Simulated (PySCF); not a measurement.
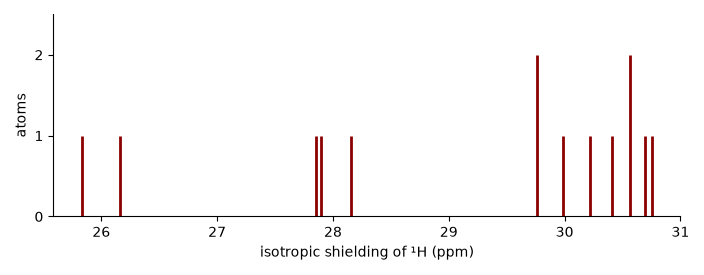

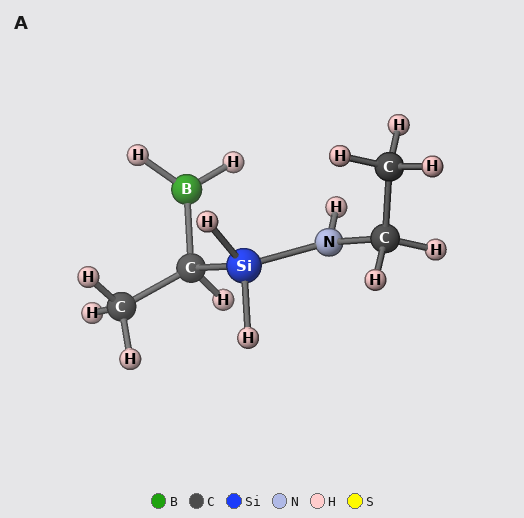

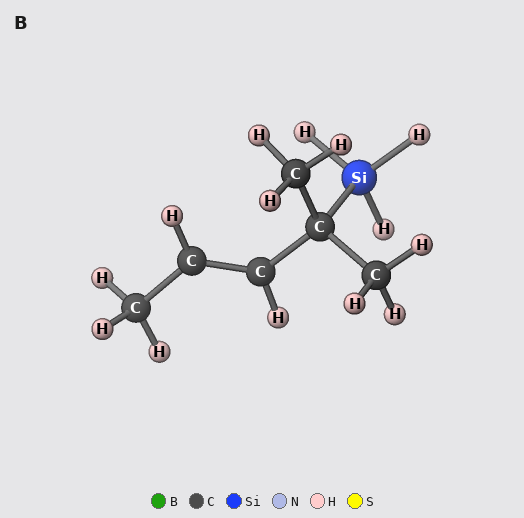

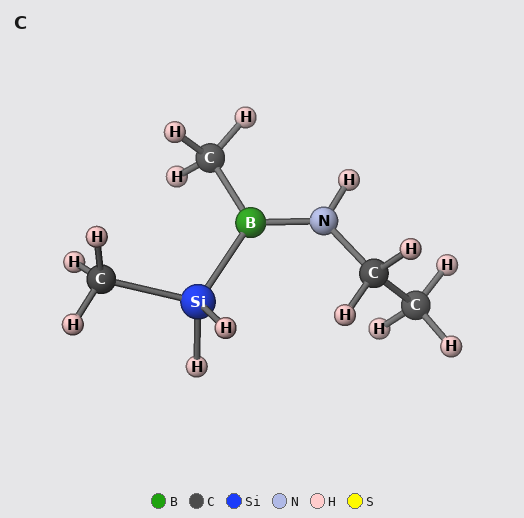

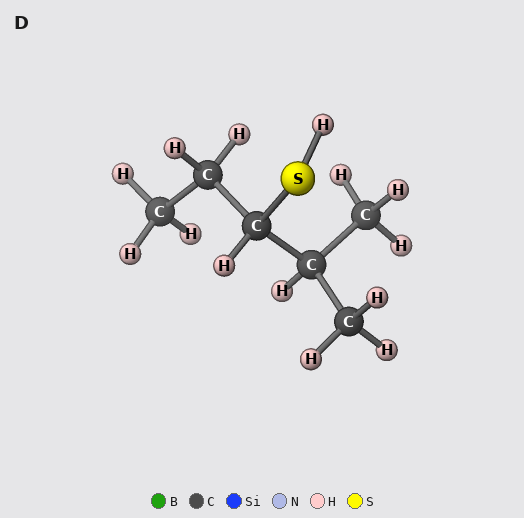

The sticks are computed shieldings of one of the molecules, for one fixed geometry (GFN2-xTB) with near-equal lines merged to their mean. Low shielding means a high chemical shift. Method: GIAO PBE0/pcSseg-1 NMR shielding, non-relativistic, gas phase (PySCF 2.14.0).

Match the spectrum to a structure.

B, `C/C=C/C(C)(C)[SiH3]`. Its 14 H atoms give lines at 25.83, 26.16, 27.86, 27.90, 28.16, 29.76 (2 atoms), 29.98, 30.22, 30.41, 30.56 (2 atoms), 30.70, 30.75 ppm.

The geometry is semi-empirical. Around B, Si such bond lengths and angles can be off by a tenth of an ångström or more and by several degrees, and values that hang on the shape move with them.

Cost: 4 timed runs behind this (PBE0/pcSseg-1 NMR shielding; inputs of 21 atoms) took 29 to 58 s of wall time each, on one thread of various Arm Neoverse and Intel Xeon processors. The hosts were shared, so the times are rough.
